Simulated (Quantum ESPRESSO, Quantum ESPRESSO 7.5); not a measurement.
**blue phosphorene, 3 layers, AB stacking, stepped through the field along the normal**

Wanted: a table for blue phosphorene, 3 layers, AB stacking against the field along the normal, and what can be fitted to it.

Main program and level: Quantum ESPRESSO 7.5; plane-wave DFT, PBE, GBRV ultrasoft pseudopotentials (geometry by pw.x at PBE-D3(BJ), GBRV ultrasoft).

### Step 1. The structure

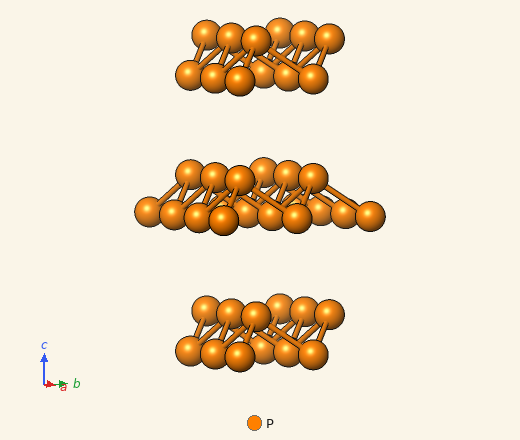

The cell as given, from the side, with the c axis up (phosphorus orange). 3×2×1 cells are drawn. Bonds to atoms that aren't drawn are left out. Some periodic images of atoms are drawn too.

The cell holds 6 atoms: 6 P. Cell: a = 3.280 Å, b = 3.280 Å, c = 27.120 Å, α = 90.0°, β = 90.0°, γ = 120.0°. It derives from P. Vacuum lies along c.

Set-up: Cell and atoms are relaxed without a field with a D3(BJ) correction and then held. Sawtooth field with dipole correction, 17 Å of vacuum in the starting cell, Fermi-Dirac smearing of 0.002 Ry; bands along a path at each field.

Members -0.05, 0.1, -0.1, 0.2, -0.2, 0.3 and -0.3 took the same steps and show in the table alone.

### Step 2. Variable-cell relaxation of the reference

What the set-up leaves free in this member is relaxed.

Contents of ref.relax.in:

```
&control
  prefix = 'ref.relax'
  outdir = './out'
  pseudo_dir = './pseudo'
  nstep = 80
  forc_conv_thr = 0.0004
  calculation = 'vc-relax'
  etot_conv_thr = 1e-06
/
&system
  ibrav = 0
  nat = 6
  ntyp = 1
  ecutwfc = 50
  ecutrho = 250
  vdw_corr = 'grimme-d3'
  dftd3_version = 4
  occupations = 'smearing'
  smearing = 'fd'
  degauss = 0.004
/
&electrons
  conv_thr = 1e-09
  mixing_beta = 0.4
  electron_maxstep = 120
  mixing_mode = 'plain'
/
&ions
/
&cell
  cell_dofree = '2Dxy'
  press_conv_thr = 0.3
/
ATOMIC_SPECIES
  P   30.9738  p_pbe_v1.5.uspp.F.UPF
CELL_PARAMETERS angstrom
  3.28000000000000 0.00000000000000 0.00000000000000
  -1.64000000000000 2.84056332441296 0.00000000000000
  0.00000000000000 0.00000000000000 27.12000000000000
ATOMIC_POSITIONS crystal
  P   0.666666666700 0.333333333300 0.313421828909
  P   0.333333333300 0.666666666700 0.359144542773
  P   0.000000000000 0.000000000000 0.477138643068
  P   0.666666666700 0.333333333300 0.522861356932
  P   0.666666666700 0.333333333300 0.640855457227
  P   0.333333333300 0.666666666700 0.686578171091
K_POINTS automatic
  12 12 1 0 0 0
```

On the command line:

```console
OMP_NUM_THREADS=1 mpirun -n 4 pw.x -nk 4 -in ref.relax.in > ref.relax.out
```

Log:

```text
Program PWSCF v.7.5 starts
[citation notice left out]

     Parallel version (MPI & OpenMP), running on       4 processor cores
     Number of MPI processes:                 4
     Threads/MPI process:                     1

     MPI processes distributed on     1 nodes
[...]
Current dimensions of program PWSCF are:
     Max number of different atomic species (ntypx) = 10
     Max number of k-points (npk) =  40000
     Max angular momentum in pseudopotentials (lmaxx) =  4
     Message from routine setup:
     using ibrav=0 with symmetry is DISCOURAGED, use correct ibrav instead

     K-points division:     npool     =       4
     Subspace diagonalization in iterative solution of the eigenvalue problem:
     a serial algorithm will be used

     G-vector sticks info
     --------------------
     sticks:   dense  smooth     PW     G-vecs:    dense   smooth      PW
     Sum         661     517    163               113981    81135   13429

     Using Slab Decomposition

     bravais-lattice index     =            0
     lattice parameter (alat)  =       6.1983  a.u.
     unit-cell volume          =    1705.1579 (a.u.)^3
     number of atoms/cell      =            6
     number of atomic types    =            1
     number of electrons       =        30.00
     number of Kohn-Sham states=           19
     kinetic-energy cutoff     =      50.0000  Ry
     charge density cutoff     =     250.0000  Ry
     scf convergence threshold =      1.0E-09
     mixing beta               =       0.4000
     number of iterations used =            8  plain     mixing
     energy convergence thresh.=      1.0E-06
     force convergence thresh. =      4.0E-04
     press convergence thresh. =      3.0E-01
     Exchange-correlation=  SLA  PW   PBX  PBC
                           (   1   4   3   4   0   0   0)
     nstep                     =           80

     celldm(1)=   6.198302  celldm(2)=   0.000000  celldm(3)=   0.000000
     celldm(4)=   0.000000  celldm(5)=   0.000000  celldm(6)=   0.000000

     crystal axes: (cart. coord. in units of alat)
               a(1) = (   1.000000   0.000000   0.000000 )
               a(2) = (  -0.500000   0.866025   0.000000 )
               a(3) = (   0.000000   0.000000   8.268293 )

     reciprocal axes: (cart. coord. in units 2 pi/alat)
               b(1) = (  1.000000  0.577350 -0.000000 )
               b(2) = (  0.000000  1.154701  0.000000 )
               b(3) = (  0.000000 -0.000000  0.120944 )

     PseudoPot. # 1 for P  read from file:
     ./pseudo/p_pbe_v1.5.uspp.F.UPF
     Pseudo is Ultrasoft + core correction, Zval =  5.0
     Generated by new atomic code, or converted to UPF format
     Using radial grid of  903 points,  6 beta functions with:
                l(1) =   0
                l(2) =   0
                l(3) =   1
                l(4) =   1
                l(5) =   2
                l(6) =   2
     Q(r) pseudized with  8 coefficients,  rinner =    1.300   1.300   1.300
                                                       1.300   1.300

     atomic species   valence    mass     pseudopotential
     P                 5.00    30.97380     P ( 1.00)

      6 Sym. Ops. (no inversion) found

   Cartesian axes

     site n.     atom                  positions (alat units)
         1        P      tau(   1) = (   0.5000000   0.2886751   2.5914634  )
         2        P      tau(   2) = (  -0.0000000   0.5773503   2.9695122  )
         3        P      tau(   3) = (   0.0000000   0.0000000   3.9451220  )
         4        P      tau(   4) = (   0.5000000   0.2886751   4.3231707  )
         5        P      tau(   5) = (   0.5000000   0.2886751   5.2987805  )
         6        P      tau(   6) = (  -0.0000000   0.5773503   5.6768293  )

     --------------------------------------------
     DFT-D3 Dispersion Correction (3-body terms):
     --------------------------------------------
       Reference C6 values for interpolation:

         atom   Coordination number   C6
         P          0.000           383.38
         P          0.995           361.25
         P          2.010           351.11
         P          2.986           303.38

       Values used:

         atom   Coordination number  R0_AB[au]  C6      C8
         P          3.974            3.309    303.38  16807.04
         P          4.078            3.309    303.38  16807.03
         P          4.087            3.309    303.38  16807.03
         P          4.210            3.309    303.38  16807.02
         P          4.201            3.309    303.38  16807.02
         P          3.974            3.309    303.38  16807.04

         Molecular C6 ( Ry / a.u.^6 ) =     10921.59

     number of k points=    19  Fermi-Dirac smearing, width (Ry)=  0.0040
                       cart. coord. in units 2pi/alat
        k(    1) = (   0.0000000   0.0000000   0.0000000), wk =   0.0138889
        k(    2) = (   0.0000000   0.0962250   0.0000000), wk =   0.0833333
        k(    3) = (   0.0000000   0.1924501   0.0000000), wk =   0.0833333
        k(    4) = (   0.0000000   0.2886751   0.0000000), wk =   0.0833333
        k(    5) = (   0.0000000   0.3849002   0.0000000), wk =   0.0833333
        k(    6) = (   0.0000000   0.4811252   0.0000000), wk =   0.0833333
        k(    7) = (   0.0000000  -0.5773503   0.0000000), wk =   0.0416667
        k(    8) = (   0.0833333   0.1443376   0.0000000), wk =   0.0833333
        k(    9) = (   0.0833333   0.2405626   0.0000000), wk =   0.1666667
        k(   10) = (   0.0833333   0.3367877   0.0000000), wk =   0.1666667
[...]
k(   19) = (   0.3333333   0.5773503   0.0000000), wk =   0.0277778

     Dense  grid:   113981 G-vectors     FFT dimensions: (  32,  32, 270)

     Smooth grid:    81135 G-vectors     FFT dimensions: (  27,  27, 240)

     Estimated max dynamical RAM per process >     191.87 MB

     Estimated total dynamical RAM >     684.01 MB

     Initial potential from superposition of free atoms

     starting charge      29.9990, renormalised to      30.0000

     negative rho (up, down):  6.071E-05 0.000E+00
     Starting wfcs are   24 randomized atomic wfcs

     total cpu time spent up to now is        1.4 secs

     per-process dynamical memory:    98.1 Mb

     Self-consistent Calculation

     iteration #  1     ecut=    50.00 Ry     beta= 0.40
     Davidson diagonalization with overlap
     ethr =  1.00E-02,  avg # of iterations =  2.7

     Threshold (ethr) on eigenvalues was too large:
     Diagonalizing with lowered threshold

     Davidson diagonalization with overlap
[...]
Cell gradient error     =      2.8E+00 kbar

     number of scf cycles    =   3
     number of bfgs steps    =   2

     enthalpy           old  =     -93.1987470384 Ry
     enthalpy           new  =     -93.1992424926 Ry

     CASE: enthalpy          _new < enthalpy          _old

     new trust radius        =       0.0263617377 bohr
     new conv_thr            =       0.0000000002 Ry

     new unit-cell volume =   1690.89803 a.u.^3 (   250.56524 Ang^3 )
     density =      1.23161 g/cm^3

CELL_PARAMETERS (angstrom)
   3.266256227  -0.000000000   0.000000000
  -1.633128113   2.828660868   0.000000000
   0.000000000   0.000000000  27.120000000

ATOMIC_POSITIONS (crystal)
P                0.6666666667        0.3333333333        0.3134921556
P                0.3333333333        0.6666666667        0.3590489165
P                0.0000000000        0.0000000000        0.4766370043
P                0.6666666667        0.3333333333        0.5216923077
P                0.6666666667        0.3333333333        0.6419240899
P                0.3333333333        0.6666666667        0.6872055260

[...]
NEW-OLD atomic charge density approx. for the potential
     New effective cutoffs (rho, wfc):  251.95   50.41

     negative rho (up, down):  9.619E-05 0.000E+00

     total cpu time spent up to now is       99.4 secs

     per-process dynamical memory:   103.6 Mb

[...]
!    total energy              =     -93.19991801 Ry
[...]
Total force =     0.018191     Total SCF correction =     0.000030
[...]
number of bfgs steps    =   3
[...]
new trust radius        =       0.0395426066 bohr
[...]
!    total energy              =     -93.20079399 Ry
[...]
Total force =     0.021484     Total SCF correction =     0.000053
[...]
number of bfgs steps    =   4
[...]
new trust radius        =       0.0593139099 bohr
[...]
!    total energy              =     -93.20176349 Ry
[...]
Total force =     0.022321     Total SCF correction =     0.000012
[...]
number of bfgs steps    =   5
[...]
new trust radius        =       0.0889708649 bohr
[...]
!    total energy              =     -93.20272215 Ry
[...]
Total force =     0.016658     Total SCF correction =     0.000053
[...]
number of bfgs steps    =   6
[...]
new trust radius        =       0.0743598412 bohr
[...]
!    total energy              =     -93.20341223 Ry
[...]
Total force =     0.007323     Total SCF correction =     0.000027
[...]
!    total energy              =     -93.20630336 Ry
[...]
Total force =     0.002660     Total SCF correction =     0.000021
[...]
number of bfgs steps    =  21
[...]
new trust radius        =       0.1843462354 bohr
[...]
Self-consistent Calculation

     iteration #  1     ecut=    50.00 Ry     beta= 0.40
     Davidson diagonalization with overlap
     ethr =  1.00E-06,  avg # of iterations = 14.7

     negative rho (up, down):  8.670E-05 0.000E+00

     total cpu time spent up to now is      728.8 secs

     total energy              =     -93.20630905 Ry
     estimated scf accuracy    <       0.00172062 Ry

[...]
iteration # 13     ecut=    50.00 Ry     beta= 0.40
[...]
negative rho (up, down):  8.457E-05 0.000E+00

[...]
End of self-consistent calculation

          k = 0.0000 0.0000 0.0000 ( 10033 PWs)   bands (ev):

   -14.7938 -14.7216 -14.7038  -7.4265  -6.9759  -6.5979  -1.7652  -0.9293
    -0.5014  -0.5014  -0.4917  -0.4917  -0.4669  -0.4669   0.1271   3.4790
     3.4790   3.5632   3.5632

          k = 0.0000 0.0972 0.0000 ( 10066 PWs)   bands (ev):

   -14.6789 -14.6070 -14.5893  -7.3381  -6.8942  -6.5231  -1.7009  -1.4195
    -1.3827  -1.3656  -0.8495  -0.7706  -0.7410  -0.7258   0.1730   3.1788
     3.2593   3.2967   3.8027

          k = 0.0000 0.1944 0.0000 ( 10100 PWs)   bands (ev):

   -14.3365 -14.2653 -14.2480  -7.1035  -6.6896  -6.3508  -3.0961  -3.0243
    -2.9936  -1.4469  -1.3339  -1.2901  -1.2810  -0.6771   0.2315   2.5070
     2.5707   2.6053   4.4287

          k = 0.0000 0.2916 0.0000 ( 10146 PWs)   bands (ev):

   -13.7745 -13.7047 -13.6882  -6.9287  -6.6333  -6.4272  -4.5899  -4.4058
    -4.2576  -1.9076  -1.8577  -1.8504  -1.1736  -0.5292   0.0948   1.7910
     1.8700   2.0096   4.3191

          k = 0.0000 0.3888 0.0000 ( 10184 PWs)   bands (ev):

   -13.0141 -12.9473 -12.9324  -7.5826  -7.4719  -7.4213  -4.9730  -4.6145
    -4.3214  -2.3633  -2.3106  -2.3038  -1.1806  -0.7475  -0.4077   1.2711
     1.5156   1.8147   3.2591

          k = 0.0000 0.4860 0.0000 ( 10214 PWs)   bands (ev):

   -12.1285 -12.0709 -12.0595  -8.8258  -8.7436  -8.7171  -4.3952  -4.0579
    -3.8022  -2.6499  -2.5960  -2.5893  -1.8119  -1.4019  -1.0713   1.2891
     1.5517   1.7394   2.5995

[...]
the Fermi energy is     0.7744 ev

!    total energy              =     -93.20653289 Ry
     estimated scf accuracy    <          3.5E-11 Ry
     smearing contrib. (-TS)   =      -0.00000138 Ry
     internal energy E=F+TS    =     -93.20653151 Ry

     The total energy is F=E-TS. E is the sum of the following terms:
     one-electron contribution =    -689.70169115 Ry
     hartree contribution      =     352.35398819 Ry
     xc contribution           =     -35.39737335 Ry
     ewald contribution        =     279.65595608 Ry
     DFT-D3 Dispersion         =      -0.11741129 Ry

     convergence has been achieved in  13 iterations

     negative rho (up, down):  8.457E-05 0.000E+00

     Forces acting on atoms (cartesian axes, Ry/au):

     atom    1 type  1   force =    -0.00000000   -0.00000000    0.00013436
     atom    2 type  1   force =     0.00000000    0.00000000   -0.00123116
     atom    3 type  1   force =     0.00000000    0.00000000    0.00102893
     atom    4 type  1   force =     0.00000000    0.00000000    0.00090511
     atom    5 type  1   force =     0.00000000    0.00000000   -0.00053446
     atom    6 type  1   force =     0.00000000    0.00000000   -0.00030279

     Total force =     0.001947     Total SCF correction =     0.000018

     Computing stress (Cartesian axis) and pressure

     negative rho (up, down):  8.457E-05 0.000E+00
          total   stress  (Ry/bohr**3)                   (kbar)     P=        1.82
   0.00001894  -0.00000000   0.00000000            2.79       -0.00        0.00
   0.00000000   0.00001894   0.00000000            0.00        2.79        0.00
   0.00000000   0.00000000  -0.00000070            0.00        0.00       -0.10

     Energy error            =      2.3E-04 Ry
     Gradient error          =      1.2E-03 Ry/Bohr
     Cell gradient error     =      2.8E+00 kbar

     number of scf cycles    =  23
     number of bfgs steps    =  22

     enthalpy           old  =     -93.2063033625 Ry
     enthalpy           new  =     -93.2065328852 Ry

     CASE: enthalpy          _new < enthalpy          _old

     new trust radius        =       0.0665291555 bohr
     new conv_thr            =            3.1E-11 Ry

     new unit-cell volume =   1673.91619 a.u.^3 (   248.04879 Ang^3 )
     density =      1.24411 g/cm^3

CELL_PARAMETERS (angstrom)
   3.249813177  -0.000000000   0.000000000
  -1.624906589   2.814420769   0.000000000
   0.000000000   0.000000000  27.120000000

ATOMIC_POSITIONS (crystal)
P                0.6666666667        0.3333333333        0.3009548847
P                0.3333333333        0.6666666667        0.3468417312
P                0.0000000000        0.0000000000        0.4680872305
P
```

The job ended after 16 min (4 MPI ranks of Arm Neoverse V1, shared host; peak memory 0.9 GiB).

Step by step (22 of 29):

```tsv
step	energy less that of the first step (eV)	largest force (eV/Å)	volume (Å³)
1	0.0000	0.4108	252.68
2	-0.0070	0.2592	252.16
4	-0.0230	0.3363	250.57
5	-0.0349	0.3993	249.18
6	-0.0481	0.4003	247.48
8	-0.0705	0.1262	245.24
9	-0.0809	0.1471	245.88
10	-0.0898	0.2366	247.58
12	-0.0988	0.1354	250.65
13	-0.0997	0.0430	250.82
14	-0.1000	0.0422	250.61
16	-0.1004	0.0586	250.21
17	-0.1008	0.0632	250.00
18	-0.1014	0.0659	249.74
20	-0.1042	0.0653	248.97
21	-0.1067	0.0595	248.45
22	-0.1099	0.0465	247.92
24	-0.1147	0.0222	248.05
25	-0.1165	0.0138	248.81
26	-0.1169	0.0083	249.01
28	-0.1170	0.0009	248.82
29	-0.1169	0.0009	248.82
```

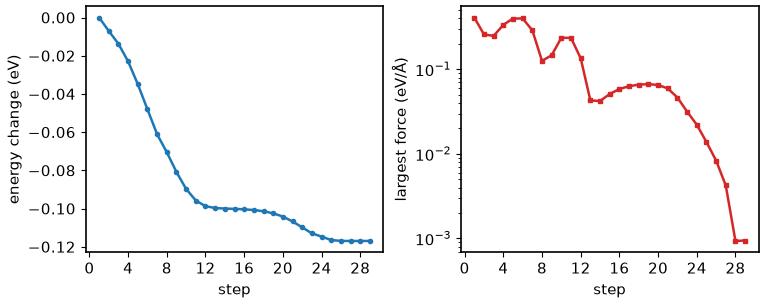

Energy and largest force along the relaxation.

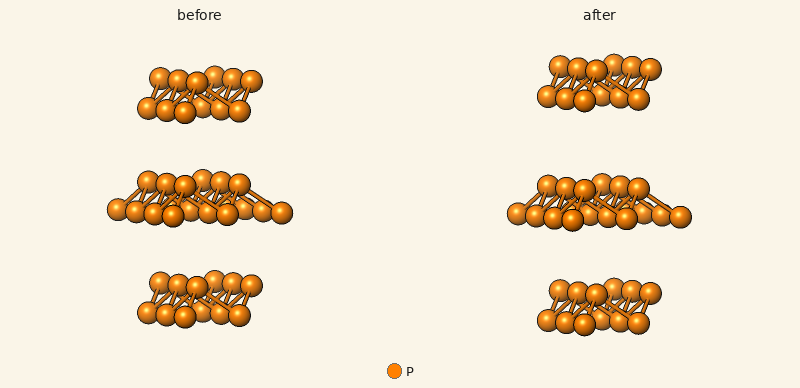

Before and after, at one scale. Bonds to atoms that aren't drawn are left out.

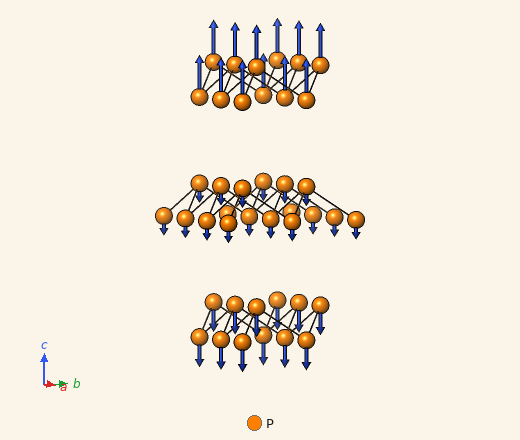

Displacements in the relaxation, exaggerated, measured against the changing cell; the longest in the cell stands for 0.52 Å. Bonds to atoms that aren't drawn are left out. 3×2×1 cells are drawn. Some periodic images of atoms are drawn too.

```tsv
cell as run	before	after	change
a (Å)	3.280	3.255	-0.8 %
b (Å)	3.280	3.255	-0.8 %
```

The atoms that moved most (Å, along periodic axes as changes of fractional coordinates times the final cell, across vacuum about the mean position):

```tsv
atom	dx	dy	dz	length
P6	0.000	0.000	0.517	0.517
P5	0.000	0.000	0.512	0.512
P1	0.000	0.000	-0.336	0.336
P2	0.000	0.000	-0.333	0.333
P3	0.000	0.000	-0.182	0.182
P4	0.000	0.000	-0.179	0.179
```

 The last row is no step: it is a fresh SCF in the final cell with a new plane-wave basis, +0 meV from the row before.

This step gave:

| Property | Result |
| --- | --- |
| free energy | -1268.1435 eV |
| Fermi energy | 0.7328 eV |

[end of part 1 of 3]

[Logs are printed without paths, hosts, clocks, repeated set-up lines and the standing remarks that a program may print on its own settings, such as how far it seeks lower states.]

[Hosts, paths, dates, database ids (printed as entryN), source tags and the programs' standing remarks are cut or masked in the printed files.]

[Maps of the electrostatic potential energy from the unnamed code leave out the sawtooth potential of an applied field or a dipole correction, so their vacuum need not be flat; planar profiles and work functions include it.]
